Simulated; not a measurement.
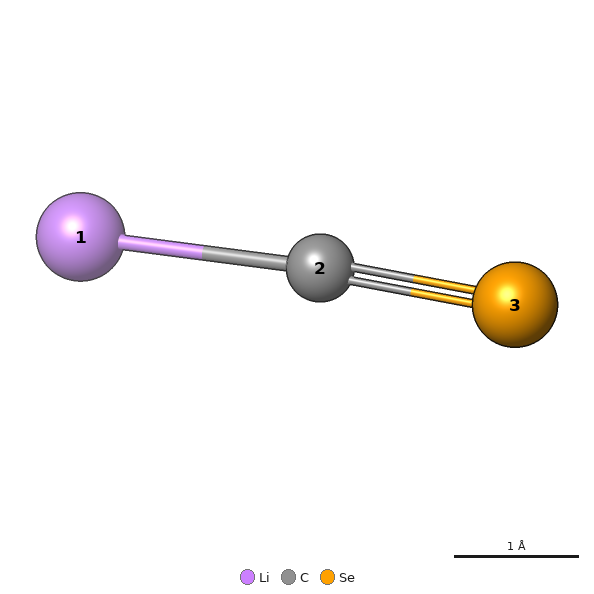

(Drawn from a calculation with the program.)

Orthographic view. Distant atoms are faded towards the background colour. Charge +1, singlet. Geometry: atoms displaced at random (about 0.03 Å) from a stationary point of GFN2-xTB.

Write a Z-matrix (Å, degrees) in the order of the atom numbers, with these reference atoms: 2 to 1; 3 to 2, 1.

```
Li 
C    1   2.125
Se   2   1.716   1   176.2
```

The CCSD(T)/def2-TZVPP run behind this (3 atoms in its input) took 9 s (wall time) on 4 threads (processor not recorded). The program was a development build.
